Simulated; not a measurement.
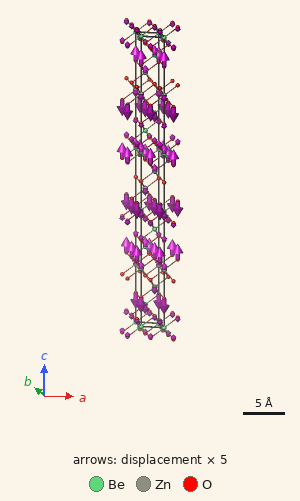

This is a relaxation of crystalline Be$_{3}$Zn$_{2}$O$_{5}$ (a generated structure, set up in R-3m) (coarse preliminary run). The starting structure is drawn; purple arrows show the displacements (the part carried along by the change of the cell is left out), 5 times their true length.

The picture is a ball-and-stick view of the conventional cell (3 times the calculation's cell), seen slightly off an axis. Lengths and directions refer to the drawn axes.

These are results of DFT PBE, scalar-relativistic, plane waves, PAW, not measurements. Settings: plane-wave cutoff 420 eV; k-point mesh 6 × 6 × 6; occupations gaussian; smearing width 0.1 eV; no spin polarisation; cell and atoms relaxed; force threshold 0.04 eV/Å; at most 70 steps.

Question: What did the optimiser do to the structure, and how much energy did it gain?

Answer: The largest moves relative to the cell, 0.41 Å, are those of O atoms. Largest moves by element: O 0.41 Å, Be 0.24 Å, Zn 0.19 Å. The drawn cell changes as follows: a = b 3.009 → 2.756 Å (−8.4 %), c 36.858 → 35.008 Å (−5.0 %); the volume changes by −20.4 %. Some distances before and after: Be–O 2.128 → 1.879 Å, Be–O 2.128 → 1.902 Å, O–Zn 2.128 → 2.089 Å, O–Zn 2.128 → 2.113 Å. Bond angles that change, for instance: O–Zn–O 90.0° → 81.4°, Zn–O–Zn 90.0° → 81.4°, O–Zn–O 90.0° → 98.0°. The space group stays R-3m (No. 166). After 6 accepted moves (8 points after the start) the energy has fallen by 303 meV per atom. Largest force component: 2.2 eV/Å at the start, 0.0055 eV/Å at the end. The pressure goes from −24.13 to 0.08 GPa. At 2 points the geometry stayed and the basis and grid were re-selected for the new cell (energy shift of 3.5 meV per atom at most each time). Cost: 3.8 min on 1 thread of Intel(R) Xeon(R) Processor @ 2.50GHz (Skylake/Cascade Lake) (shared host), peak memory 0.46 GiB.
